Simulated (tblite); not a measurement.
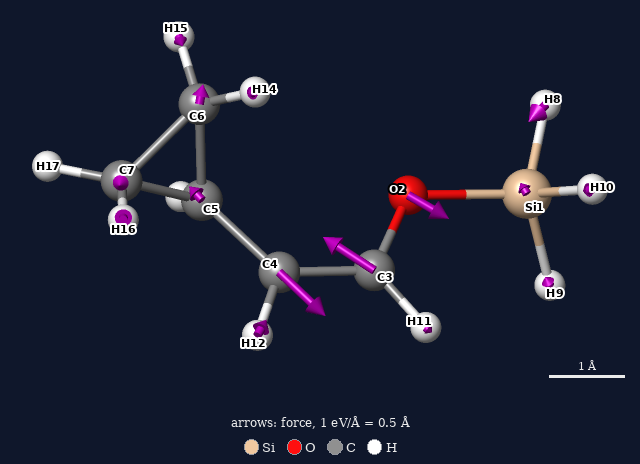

Starting geometry of C₅H₁₀OSi with the computed forces as purple arrows. A ball-and-stick model, seen at a tilt.

Method: tblite, GFN2-xTB geometry optimisation, gas phase. 

Is this structure relaxed? If not, where do the atoms go?

Answer. It isn't relaxed: the largest force vector, on a C atom, is 1.77 eV/Å. The final displacements have little in common with the starting forces (cosine between the two patterns 0.10). After 122 geometry steps the energy has fallen by 0.322 eV. An H atom moves most after the best rigid fit: 1.45 Å. Largest moves by element: H 1.45 Å, C 0.68 Å, Si 0.42 Å, O 0.35 Å. Among the contacts that change: O–Si 1.673 → 1.623 Å, H–Si 1.490 → 1.453 Å, C–O 1.379 → 1.352 Å, C–H 1.097 → 1.079 Å. Bond angles that change, for instance: Si–O–C 119.8° → 132.7°, O–Si–H 109.5° → 99.2°, H–Si–H 109.2° → 113.8°. Among other motions, torsion angles change about C–C by about 65°.

Run time: the GFN2-xTB geometry optimisation behind this (17 atoms in its input) took 0.8 s of wall time on one thread of Arm Neoverse V1, with a peak memory of 0.18 GiB. The host was shared with other jobs.
